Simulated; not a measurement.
CH8Ge: several calculations on one system

## 1. Relaxation

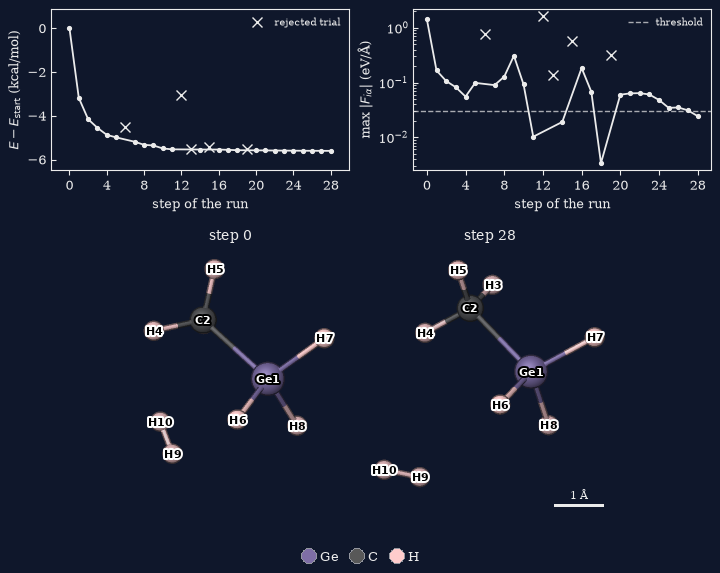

First and last geometry of a relaxation of CH8Ge, with the history of the run. A ball-and-stick model, seen at a tilt.

The run was meant to prepare an end point of a later path (reaction) calculation, from a guessed geometry; whether the relaxed structure still is that end point isn't judged here.

Level of theory: RKS B3LYP-D4/def2-SVP. Settings: no spin polarisation; force threshold 0.03 eV/Å; at most 50 steps.

What do the curves and the structures tell?

It converged. The energy falls by 5.60 kcal/mol in 23 accepted moves (28 points after the start). Largest force component: 1.4 eV/Å at the start, 0.024 eV/Å at the end. The line search rejected the trial steps at points 6, 12, 13, 15, 19 of the run, counted from 0. The forces were under the threshold at step 11 (counted from 0), but the run went on from there. The largest move after the best rigid fit is that of H10, 1.23 Å. Largest moves by element: H 1.23 Å, C 0.29 Å, Ge 0.17 Å. Among the contacts that change: H9–H10 0.717 → 0.761 Å. Among other motions, groups turn about Ge1–C2 by about 50°.

## 2. Relaxation

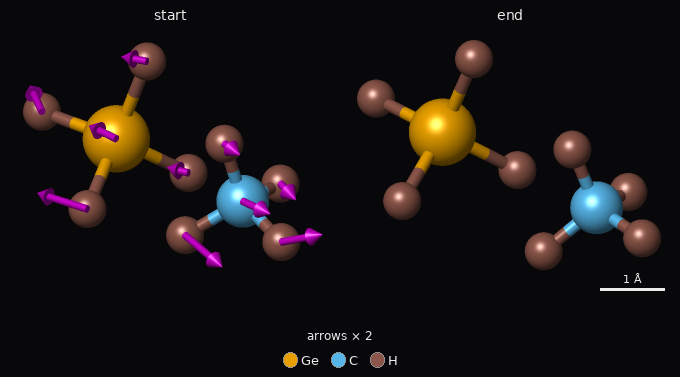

The structure of CH8Ge before (left) and after (right) a relaxation, at one scale. The purple arrows give the displacements, 2 times their true length.

Style: ball-and-stick. Shown from a free direction.

The run was meant to prepare an end point of a later path (reaction) calculation, from a guessed geometry; whether the relaxed structure still is that end point isn't judged here.

Computed with RKS B3LYP-D4/def2-SVP.

The input:
```yaml
crystal:
  periodic: [false, false, false]
  atoms:
    - { symbol: Ge, position_ang: [-0.060495, -0.454427, -0.472332] }
    - { symbol: C, position_ang: [0.308124, -0.129417, 2.664757] }
    - { symbol: H, position_ang: [-0.787225, -0.026878, 2.710758] }
    - { symbol: H, position_ang: [0.710426, -0.206639, 3.686723] }
    - { symbol: H, position_ang: [0.73893, 0.757222, 2.178186] }
    - { symbol: H, position_ang: [1.213903, 0.411561, -0.452922] }
    - { symbol: H, position_ang: [-1.247874, 0.350225, 0.084293] }
    - { symbol: H, position_ang: [-0.367444, -0.856323, -1.932054] }
    - { symbol: H, position_ang: [0.168411, -1.713804, 0.391761] }
    - { symbol: H, position_ang: [0.562743, -1.035821, 2.089131] }
basis:
  gaussian: { orbitals: def2-SVP }
hamiltonian:
  xc: b3lyp
  dispersion: d4
relax:
  f_tol: 0.03
  max_steps: 50
```

Command:
```bash
dft run input.yaml --threads 2 --pin off --max-ram 3072MiB --backend cpu --events-out ev --progress --plain --runs-dir out
```

Q: What changed between the two?

A: The atom that moves furthest after the best rigid fit is H9 (0.51 Å). Largest moves by element: H 0.51 Å, Ge 0.32 Å, C 0.32 Å. Near-neighbour distances that change, for instance: C2–H10 1.104 → 1.099 Å. The energy falls by 18.9 kJ/mol in 4 geometry steps. Largest force component: 0.43 eV/Å at the start, 0.017 eV/Å at the end.

## 3. Path

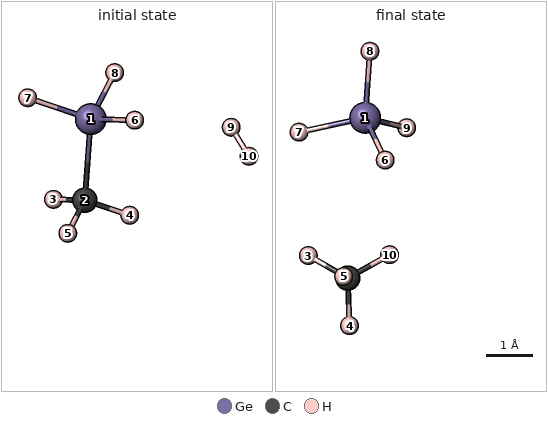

The two relaxed end points of a path for CH$_{8}$Ge, made up at the start of CH6Ge and H₂. A ball-and-stick model, seen at a tilt.

The calculation used an electronic-structure code, RKS B3LYP-D4/def2-SVP.

Settings: 7 movable images; climbing image; force threshold 0.05 eV/Å; iteration limit 60.

Start:
```xyz
10

Ge   -0.1353    0.3244    0.1712
C    -0.1842    0.3815    2.1358
H    -1.2252    0.3801    2.4924
H     0.3325   -0.4947    2.5545
H     0.3116    1.2924    2.5035
H     1.3245    0.3278   -0.3325
H    -0.8649    1.5515   -0.4198
H    -0.8298   -0.9545   -0.3475
H     0.9740   -2.8315    0.8398
H     1.5363   -2.8812    1.3508
```

End:
```xyz
10

Ge   -0.0559   -0.4368   -0.7961
C     0.3035   -0.1435    2.9865
H    -0.7843   -0.0326    2.8737
H     0.5689   -0.0986    4.0518
H     0.8131    0.6681    2.4481
H     1.2578    0.3357   -0.5790
H    -1.2213    0.3437   -0.1628
H    -0.3093   -0.6029   -2.3064
H     0.0504   -1.8249   -0.1397
H     0.6167   -1.1124    2.5721
```

Q: Predict the minimum-energy path and its barrier.

A: The highest point, image 3, lies 3.36 eV above the start and 3.88 eV above the end; the end is at −0.52 eV relative to the start. Breaking: Ge1–C2 (1.97 → 2.33 at the top → 3.81 Å), H9–H10 (0.76 → 1.15 at the top → 2.86 Å). Forming: C2–H10 (3.77 → 1.40 at the top → 1.10 Å), Ge1–H9 (3.41 → 1.91 at the top → 1.54 Å). The band converged in 24 iterations, with a climbing image at the top.

Energies of the converged images:

| image | path (Å) | E (eV) |
| --- | --- | --- |
| 0 | 0.00 | 0.000 |
| 1 | 0.98 | 0.052 |
| 2 | 1.96 | 0.686 |
| 3 | 2.95 | 3.365 |
| 4 | 3.86 | 0.786 |
| 5 | 4.77 | -0.297 |
| 6 | 5.69 | -0.495 |
| 7 | 6.60 | -0.510 |
| 8 | 7.52 | -0.518 |

The geometry at the top of the path:

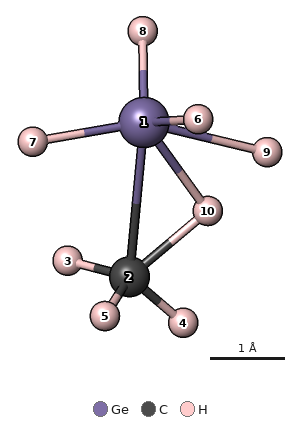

Limits of the set-up: the start holds two separate molecules, 2.9 Å apart at their closest, whose relative position is a soft coordinate.

Wall times: B3LYP-D4/def2-SVP relaxation (2 runs, 10 atoms), 12 to 56 s each; B3LYP-D4/def2-SVP vibrational analysis, 90 s; B3LYP-D4/def2-SVP path search (10 atoms), 5.4 min. They ran on 2 threads of Arm Neoverse V1. The times give a sense of scale, and aren't a controlled comparison. The hosts were shared with other jobs. The program was a development build.
